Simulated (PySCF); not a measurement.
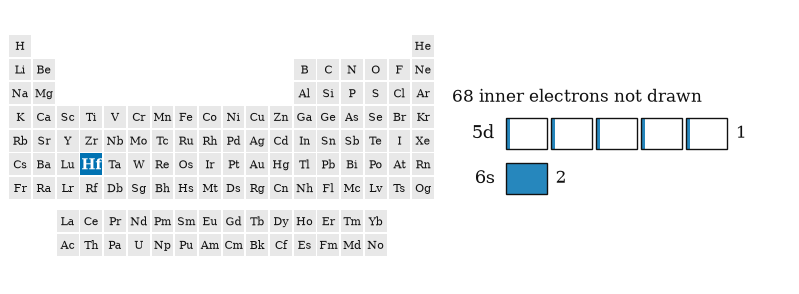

*Left, the place of hafnium in the periodic table; right, the outer shells of the nominal configuration: a box for each of the 2l + 1 orbitals, shaded by the share of the shell that is filled, with the electron count at the right.*

Atomic calculation, with input and output: Hf⁺

System: Hf⁺, configuration 1s2 2s2 2p6 3s2 3p6 3d10 4s2 4p6 4d10 4f14 5s2 5p6 5d1 6s2, multiplicity 2.
Method: unrestricted TPSS, jorge-DZP-DKH, spin-free X2C-1e, Gaussian nucleus (PySCF).

Summary:

```
      quantity                                                                 value
       outcome                                                             converged
  total energy                                                   −15065.2601 hartree
          ⟨S²⟩                                                                 0.981
          ⟨L²⟩                                                                  6.81
SCF iterations                                                                     8
      hardware  1 thread of Arm Neoverse V1, 23 GiB of memory available, shared host
     wall time                                                                 6.6 s
```

Remarks:

⟨S²⟩ is 0.98 where a pure state of this multiplicity has 0.75, so the determinant is spin-contaminated.

Input file:
```python
from pyscf import gto, scf, dft, mp, cc
import basis_set_exchange as bse
mol = gto.M(atom="Hf 0 0 0", charge=1, spin=1, symmetry="D2h",
            basis=gto.basis.parse(bse.get_basis("jorge-DZP-DKH", elements=["Hf"], fmt="nwchem", header=False)),
            nucmod="G")
mf = dft.UKS(mol, xc="TPSS").sfx2c1e()
mf.irrep_nelec = {'Ag': (10, 10), 'B1g': (3, 2), 'B2g': (2, 2), 'B3g': (2, 2), 'Au': (1, 1), 'B1u': (6, 6), 'B2u': (6, 6), 'B3u': (6, 6)}
mf.kernel()
```

The script is an equivalent of what the driver set up; the driver started from orbitals of its own, so the log can be shorter than this script's would be, and it computed the properties (radii, ⟨L²⟩, response) afterwards. It held the occupations shell by shell, which the script's counts by irreducible representation don't always enforce.

Launched within a batch (the task file carries these settings):
```bash
OMP_NUM_THREADS=1 python <driver script> TASK.json OUT
```

Log (extracts):
```
damping factor = 0
level_shift factor = 0
DIIS = <class 'pyscf.scf.diis.CDIIS'>
diis_start_cycle = 1
diis_space = 10
diis_damp = 0
SCF conv_tol = 1e-09
SCF conv_tol_grad = None
number electrons alpha = 36  beta = 35
XC functionals = TPSS
    J. Tao, J. P. Perdew, V. N. Staroverov, and G. E. Scuseria.,  Phys. Rev. Lett. 91, 146401 (2003)
    J. P. Perdew, J. Tao, V. N. Staroverov, and G. E. Scuseria.,  J. Chem. Phys. 120, 6898 (2004)
    J. Tao, J. P. Perdew, V. N. Staroverov, and G. E. Scuseria.,  Phys. Rev. Lett. 91, 146401 (2003)
    J. P. Perdew, J. Tao, V. N. Staroverov, and G. E. Scuseria.,  J. Chem. Phys. 120, 6898 (2004)
cycle= 1 E= -15065.2533244319  delta_E= -0.0071  |g|= 0.246  |ddm|= 0.553
cycle= 2 E= -15065.2537126537  delta_E= -0.000388  |g|= 0.264  |ddm|= 0.225
cycle= 3 E= -15065.2594769848  delta_E= -0.00576  |g|= 0.00764  |ddm|= 0.107
cycle= 4 E= -15065.2599131549  delta_E= -0.000436  |g|= 0.00523  |ddm|= 0.111
cycle= 5 E= -15065.2601068054  delta_E= -0.000194  |g|= 0.000711  |ddm|= 0.132
cycle= 6 E= -15065.2601074045  delta_E= -5.99e-07  |g|= 0.000191  |ddm|= 0.00579
cycle= 7 E= -15065.2601074671  delta_E= -6.26e-08  |g|= 2.7e-05  |ddm|= 0.00188
cycle= 8 E= -15065.2601074678  delta_E= -6.49e-10  |g|= 2.84e-06  |ddm|= 0.000262
converged SCF energy = -15065.2601074678  <S^2> = 0.9805225  2S+1 = 2.2185784
```

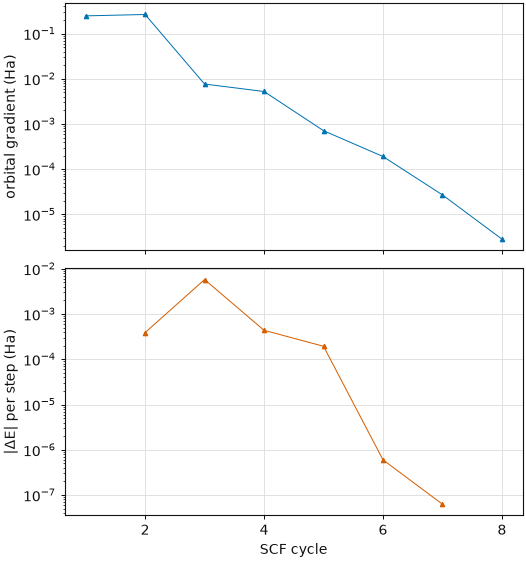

*Convergence: orbital gradient and change of the energy from step to step (the smallest changes aren't drawn) against the SCF cycle.*

The residual falls almost steadily, with no more than small rises or pauses. It goes from 0.25 to 2.8×10⁻⁶ in 8 steps.

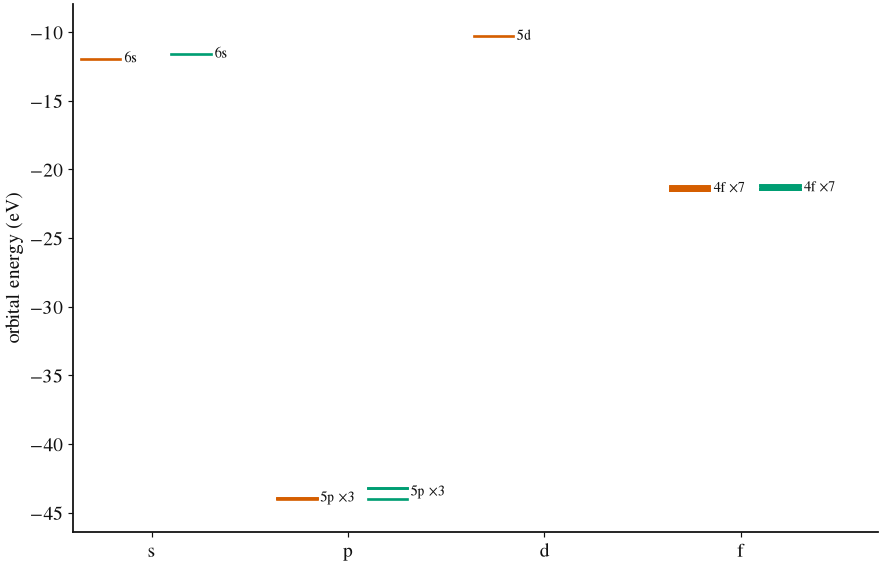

*Orbital energies of the mean field, from the top down to −44.0 eV, by angular momentum, α spin at the left of each column and β at the right; ×n counts the orbitals under one label.*

The highest filled orbital is 5d α at −10.3 eV, the lowest empty one d α at −9.32 eV.
